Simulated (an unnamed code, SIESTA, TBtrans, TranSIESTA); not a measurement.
# 4 layers of Li in Nb(100), on the host's in-plane sites (relaxed at zero bias, lead layers held): electron transport, part 5 of 5

A study of how the conductance of 4 layers of Li in Nb(100), on the host's in-plane sites (relaxed at zero bias, lead layers held) changes with the level of theory. The current runs along the third cell vector; the first and last atoms are layers of the leads.

SIESTA 5.4.2, the unnamed code, TranSIESTA 5.4.2 and TBtrans 5.4.2; PBE, numerical atomic orbitals (DZP), PseudoDojo norm-conserving files converted to PSML; other levels are named step by step (the session's first sound run).

So far, transmission at the Fermi level: step 3 (the same cell by plane waves, PBE) 0.584; step 6 (TBtrans, PBE PseudoDojo norm-conserving, case PBE, DZP) 0.613; step 8 (TBtrans, PBE PseudoDojo norm-conserving, case basis SZ) 0.673; step 12 (TBtrans, PBE PseudoDojo norm-conserving, case basis DZ) 0.698.

## (14) T(E) at 0 V, case basis TZP

This step: PBE, numerical atomic orbitals (TZP), PseudoDojo norm-conserving files converted to PSML; open system by non-equilibrium Green functions (TBtrans 5.4.2).

TBT.fdf

```
TS.Voltage 0 eV
%block TBT.k
  16 0 0 0.0
  0 16 0 0.0
  0 0 1 0.0
%endblock TBT.k
%block TBT.Contour.line
  from -1.02 eV to 1.02 eV
  delta 0.04 eV
  method mid-rule
%endblock TBT.Contour.line
TBT.T.Bulk true
TBT.DOS.Gf true
TBT.T.Eig 0
TBT.Elecs.Eta 0.0001 eV
%include DEV.fdf
```

Started as:

```
OMP_NUM_THREADS=1 mpirun -n 4 tbtrans TBT.fdf > tzp.tbt0.out
```

The program printed:

```text
[set-up: chosen lines alone; mixer, timer, moment and ruler lines and repeats of a warning are left out throughout]
                           *  WELCOME TO TBtrans  *
reinit: Reading from file TBT.fdf
reinit: System Label: DEV
tbt: Number of transport k-points = 130
tbt: Electronic temperature (reference)             =  300.0000 K
tbt: No applied bias
tbt:           >> Electrodes <<
tbt: >> Left
tbt:   Chemical shift                               =    0.000000 eV
tbt:   Electronic temperature                       =  300.000000 K
[...]
tbt:   Electronic temperature                       =  300.000000 K
tbt:   Electrode self-energy imaginary Eta          =  0.1000E-03 eV
ts:              >> TBtrans contour <<
 Left principal cell is perfect!
 Right principal cell is perfect!
Region (8): [A]-device
  [ 5 -- 12 ]
  [ 1 -- 4 ]
  [ 5 -- 8 ]
  [ 13 -- 16 ]
  [ 9 -- 12 ]
Region (3): [TRI] device region
tbt: Estimated file size of DEV.TBT.nc: 8.381 MB
[...]
Currents (ensure entire Fermi function window):
Left -> Right, V [V] / I [A]:  0.00000     V /  0.00000     A
Left -> Right, V [V] / P [W]:  0.00000     V /  0.00000     W
```

One spin. Table of transmission by energy, zero at the Fermi level:

| energy (eV) | transmission |
| --- | --- |
| -1.000 | 0.211 |
| -0.800 | 0.367 |
| -0.600 | 0.482 |
| -0.400 | 0.460 |
| -0.200 | 0.611 |
| -0.160 | 0.623 |
| 0.000 | 0.609 |
| 0.200 | 0.487 |
| 0.400 | 0.485 |
| 0.600 | 0.373 |
| 0.800 | 0.300 |
| 1.000 | 0.149 |

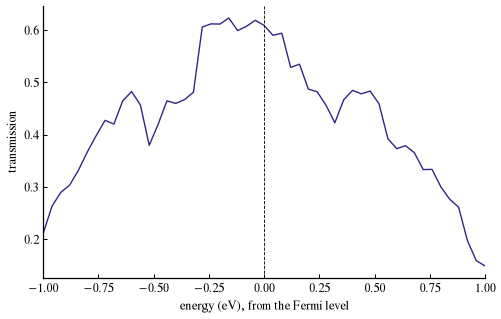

Transmission, plotted against energy.

The conductance is 0.604 G0, 1.1 % under that of the case PBE, DZP. Per area that is a resistance of 0.00236 Ω µm², or 1.84 fΩ m² once the contact resistance of the lead's 2.753 channels (thermal mean) is taken off.

## (15) Levels compared

This step: transmission of one junction over levels of basis, functional and code, with cost (SIESTA post-processed).

The levels are set side by side. They share one geometry, unless a row names other leads, so they differ by the settings that each row names.

Times from shared hosts; unsound rungs are left out. Ladder, by row:

```csv
level,program,"T at E_F, sum over listed spins",conductance (G0),r.m.s. of T(E) from the first row,"core-minutes, all zero-bias steps"
plane waves,unnamed code,0.5845,-,0,3.83
"PBE, DZP",TBtrans,0.6129,0.6103,0.03109,-
basis SZ,TBtrans,0.6735,0.6733,0.131,-
basis DZ,TBtrans,0.6982,0.7062,0.1038,-
basis TZP,TBtrans,0.6088,0.6035,0.03151,-
```

1e-10 stands for smaller values and for energies where a level's lead has no channel. Table of transmission by energy, zero at the Fermi level:

| energy (eV) | plane waves | PBE, DZP | basis SZ | basis DZ | basis TZP |
| --- | --- | --- | --- | --- | --- |
| -1.000 | 0.227 | 0.218 | 0.463 | 0.368 | 0.211 |
| -0.800 | 0.389 | 0.366 | 0.406 | 0.435 | 0.367 |
| -0.640 | 0.458 | 0.468 | 0.421 | 0.483 | 0.464 |
| -0.600 | 0.451 | 0.481 | 0.449 | 0.448 | 0.482 |
| -0.400 | 0.434 | 0.460 | 0.579 | 0.483 | 0.460 |
| -0.200 | 0.612 | 0.613 | 0.761 | 0.668 | 0.611 |
| -0.120 | 0.640 | 0.604 | 0.783 | 0.696 | 0.599 |
| -0.040 | 0.607 | 0.628 | 0.708 | 0.717 | 0.619 |
| 0.000 | 0.584 | 0.613 | 0.673 | 0.698 | 0.609 |
| 0.080 | 0.539 | 0.595 | 0.604 | 0.725 | 0.594 |
| 0.200 | 0.465 | 0.501 | 0.554 | 0.631 | 0.487 |
| 0.400 | 0.478 | 0.486 | 0.545 | 0.553 | 0.485 |
| 0.600 | 0.387 | 0.377 | 0.527 | 0.494 | 0.373 |
| 0.800 | 0.266 | 0.298 | 0.397 | 0.354 | 0.300 |
| 1.000 | 0.114 | 0.136 | 0.358 | 0.282 | 0.149 |

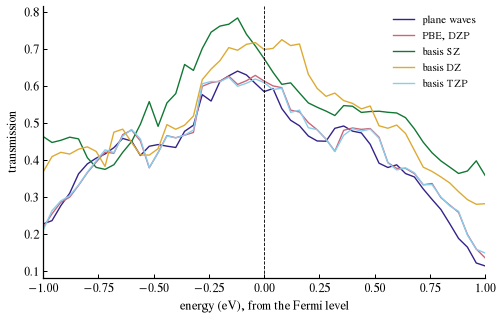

Transmission, plotted against energy.

## (16) The junction at zero bias: shift = 0.005 and basis = "DZ"

This step: PBE, numerical atomic orbitals (DZ), PseudoDojo norm-conserving files converted to PSML; open system by non-equilibrium Green functions (TranSIESTA 5.4.2).

Changed here: energy shift 0.005 Ry, basis DZ. The energy shift sets how far the orbitals reach: a smaller one gives longer tails, which matter for tunnelling. The electrode was run again at this level first.

DEV.fdf

```
SystemLabel DEV
NumberOfAtoms 16
NumberOfSpecies 2
%block ChemicalSpeciesLabel
  1 41 Nb
  2 3 Li
%endblock ChemicalSpeciesLabel
LatticeConstant 1.0 Ang
%block LatticeVectors
  3.320000 0.000000 0.000000
  0.000000 3.320000 0.000000
  0.000000 0.000000 27.306338
%endblock LatticeVectors
AtomicCoordinatesFormat Ang
%block AtomicCoordinatesAndAtomicSpecies
  0.000000 0.000000 0.830000 1
  1.660000 1.660000 2.490000 1
  0.000000 0.000000 4.150000 1
  1.660000 1.660000 5.810000 1
  -0.000001 -0.000000 7.463041 1
  1.660000 1.660000 8.942204 1
  -0.000001 -0.000001 10.828860 2
  1.659999 1.660000 12.629144 2
  0.000003 0.000002 14.677057 2
  1.659999 1.660001 16.477472 2
  -0.000001 -0.000000 18.364090 1
  1.659999 1.660000 19.843567 1
  0.000000 0.000000 21.496338 1
  1.660000 1.660000 23.156338 1
  0.000000 0.000000 24.816338 1
  1.660000 1.660000 26.476338 1
%endblock AtomicCoordinatesAndAtomicSpecies
XC.Functional GGA
XC.Authors PBE
PAO.BasisSize DZ
PAO.EnergyShift 0.005 Ry
PAO.SplitNorm 0.15
Mesh.Cutoff 300 Ry
ElectronicTemperature 300 K
Spin non-polarized
MaxSCFIterations 200
SCF.MustConverge true
SCF.DM.Tolerance 0.002
SCF.H.Tolerance 0.03 eV
TS.SCF.DM.Tolerance 0.0001
TS.SCF.H.Tolerance 2.205e-04 Ry
SCF.Mixer.Method Pulay
SCF.Mixer.Weight 0.05
SCF.Mixer.History 10
WriteMullikenPop 1
PAO.Polarization.NonPerturbative true
%block kgrid.MonkhorstPack
  8 0 0 0.0
  0 8 0 0.0
  0 0 2 0.0
%endblock kgrid.MonkhorstPack
%block TS.Elecs
  Left
  Right
%endblock TS.Elecs
%block TS.Elec.Left
  HS ELEC.TSHS
  DM-init bulk
  chemical-potential Left
  semi-inf-direction -A3
  electrode-position 1
  bulk true
  Eta 0.0001 eV
  Out-of-core true
  tbt.Out-of-core false
%endblock TS.Elec.Left
%block TS.Elec.Right
  HS ELEC.TSHS
  DM-init bulk
  chemical-potential Right
  semi-inf-direction +A3
  electrode-position end -1
  bulk true
  Eta 0.0001 eV
  Out-of-core true
  tbt.Out-of-core false
%endblock TS.Elec.Right
%block TS.ChemPots
  Left
  Right
%endblock TS.ChemPots
%block TS.ChemPot.Left
  mu V/2
  contour.eq
    begin
      C-Left
      T-Left
    end
%endblock TS.ChemPot.Left
%block TS.Contour.C-Left
  part circle
  from -80.0 eV + V/2 to -10 kT + V/2
  points 40
  method g-legendre
%endblock TS.Contour.C-Left
%block TS.Contour.T-Left
  part tail
  from prev to inf
  points 10
  method g-fermi
%endblock TS.Contour.T-Left
%block TS.ChemPot.Right
  mu -V/2
  contour.eq
    begin
      C-Right
      T-Right
    end
%endblock TS.ChemPot.Right
%block TS.Contour.C-Right
  part circle
  from -80.0 eV - V/2 to -10 kT - V/2
  points 40
  method g-legendre
%endblock TS.Contour.C-Right
%block TS.Contour.T-Right
  part tail
  from prev to inf
  points 10
  method g-fermi
%endblock TS.Contour.T-Right
TS.Elecs.Neglect.Principal true
TS.Contours.Eq.Pole 2.5 eV
%block TS.Contours.nEq
  neq
%endblock TS.Contours.nEq
%block TS.Contour.nEq.neq
  part line
  from -|V|/2 - 5 kT to |V|/2 + 5 kT
  delta 0.02 eV
  method mid-rule
%endblock TS.Contour.nEq.neq
Diag.ParallelOverK true
SaveElectrostaticPotential true
DM.UseSaveDM true
SolutionMethod transiesta
TS.Voltage 0 eV
TS.SCF.dQ.Converge false
TS.Contours.nEq.Eta 0.005 eV
```

Started as:

```
OMP_NUM_THREADS=1 mpirun -n 4 siesta DEV.fdf > dzp.v0.scf0.out
```

The program printed:

```text
[...]
initatomlists: Number of atoms, orbitals, and projectors:     16   204   248
siesta: k-grid: Number of k-points = 77
ts: Voltage                                         =    0.0000 Volts
Attempting to read DM, EDM from TSDE file... Failed...
Attempting to read DM from file... Failed...
InitMesh: MESH = 36 x 36 x 288 = 373248
[...]
iscf     Eharris(eV)        E_KS(eV)     FreeEng(eV)     dDmax    Ef(eV) dHmax(eV)
[...]
ts-scf:   26   -26708.851023   -26708.867690   -26708.867690  0.000422 -5.371232  0.001696
[...]
ts-scf:   28   -26708.858882   -26708.862123   -26708.862123  0.000259 -5.371232  0.002466
ts-q:    63.254    51.242     0.758    51.242     0.759  0.131E-01
ts-scf:   29   -26708.866270   -26708.864198   -26708.864198  0.000094 -5.371232  0.001663
[...]
SCF Convergence by DM+H criterion
max |DM_out - DM_in|         :     0.0000944722
max |H_out - H_in|      (eV) :     0.0016625041
     Q(TS) - Q(dev)          :     0.0131208921
SCF cycle converged after 29 iterations
Total charge                  [Q]  :    168.01312
Excess charge                [dQ]  :  1.31209E-02
siesta:         Total =  -21115.786476
siesta:         Fermi =      -5.371232
Job completed
```

The open region is not held to a fixed charge; it ends 0.013 electron over neutrality, which is small.

## (17) Transmission at zero bias: shift = 0.005 and basis = "DZ"

This step: PBE, numerical atomic orbitals (DZ), PseudoDojo norm-conserving files converted to PSML; open system by non-equilibrium Green functions (TBtrans 5.4.2).

TBT.fdf is that of step 14.

Started as:

```
OMP_NUM_THREADS=1 mpirun -n 4 tbtrans TBT.fdf > dzp.v0.tbt0.out
```

The program printed:

```text
[set-up: chosen lines alone; mixer, timer, moment and ruler lines and repeats of a warning are left out throughout]
                           *  WELCOME TO TBtrans  *
reinit: Reading from file TBT.fdf
reinit: System Label: DEV
tbt: Number of transport k-points = 130
tbt: Electronic temperature (reference)             =  300.0000 K
tbt: No applied bias
tbt:           >> Electrodes <<
tbt: >> Left
tbt:   Chemical shift                               =    0.000000 eV
tbt:   Electronic temperature                       =  300.000000 K
[...]
Overlap          :  S(50,6786)|@R=2 =  0.104E-05
 Right principal cell is extending out with 4 elements:
    Atom 1 connects with atom 4
    Orbital 2 connects with orbital 50
    Hamiltonian value: |H(2,9842)|@R=-2 =  0.381E-03 eV
    Overlap          :  S(2,9842)|@R=-2 =  0.104E-05
Region (8): [A]-device
  [ 5 -- 12 ]
  [ 1 -- 4 ]
  [ 5 -- 9 ]
  [ 13 -- 16 ]
  [ 8 -- 12 ]
Region (3): [TRI] device region
tbt: Estimated file size of DEV.TBT.nc: 5.244 MB
[...]
Currents (ensure entire Fermi function window):
Left -> Right, V [V] / I [A]:  0.00000     V /  0.00000     A
Left -> Right, V [V] / P [W]:  0.00000     V /  0.00000     W
```

One spin. Table of transmission by energy, zero at the Fermi level:

```csv
energy (eV),transmission
-1.000,0.368
-0.840,0.429
-0.680,0.440
-0.640,0.539
-0.520,0.414
-0.400,0.478
-0.240,0.632
-0.080,0.690
-0.040,0.710
0.000,0.680
0.080,0.683
0.240,0.600
0.400,0.557
0.520,0.510
0.680,0.474
0.840,0.345
1.000,0.264
```

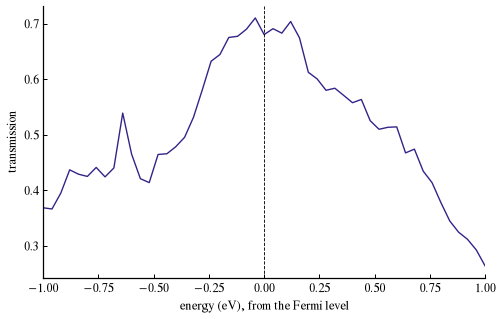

Transmission against energy.

The conductance is 0.690 G0, 13 % over that of the case PBE, DZP. Per area that is a resistance of 0.00206 Ω µm², or 1.55 fΩ m² once the contact resistance of the lead's 2.771 channels (thermal mean) is taken off.

## (18) Outcome

```
conductance, PBE, DZP                                                                : 0.610 G₀
conductance, basis SZ                                                                : 0.673 G₀
conductance, basis DZ                                                                : 0.706 G₀
conductance, basis TZP                                                               : 0.604 G₀
conductance, energy shift 0.005 Ry, basis DZ                                         : 0.690 G₀
largest force component left on a free atom in the relaxation shown, at its settings : 0.0215 eV/Å
```

What this shows: The conductance is 0.610 G0 by PBE, DZP and spans 0.604 (basis TZP) to 0.706 G0 (basis DZ) over the 4 levels of the ladder counted here; side tests aren't counted. So the choice matters moderately. In the case PBE, DZP the junction passes 22 % of what the lead's channels allow. Plane waves give T(E_F) = 0.584 against 0.613 by PBE, DZP, in good agreement. The transverse mesh and the energy step were not refined, so the conductance is not shown to be converged. TranSIESTA warns that the electrodes have fewer than the 20 k-points along the current that it recommends. The plane-wave run warns that its end layers differ from a bulk lead by over 25 meV. The film keeps the host's in-plane lattice and layer stacking, a strained phase that need not be stable. Of the session's 21 records, 5 are not shown: repeated electrode runs and relaxations, cycles of the same form as earlier ones, some side tests of settings, or summaries that rest on unsound runs.

[Logs are printed without paths, hosts, clocks, repeated set-up lines and the standing remarks that a program may print on its own settings, such as how far it seeks lower states.]

[Hosts, paths, dates, database ids (printed as entryN), source tags and the programs' standing remarks are cut or masked in the printed files.]

[The hand estimate by Mott's formula is printed only where it lies within 25 % of the full integral.]
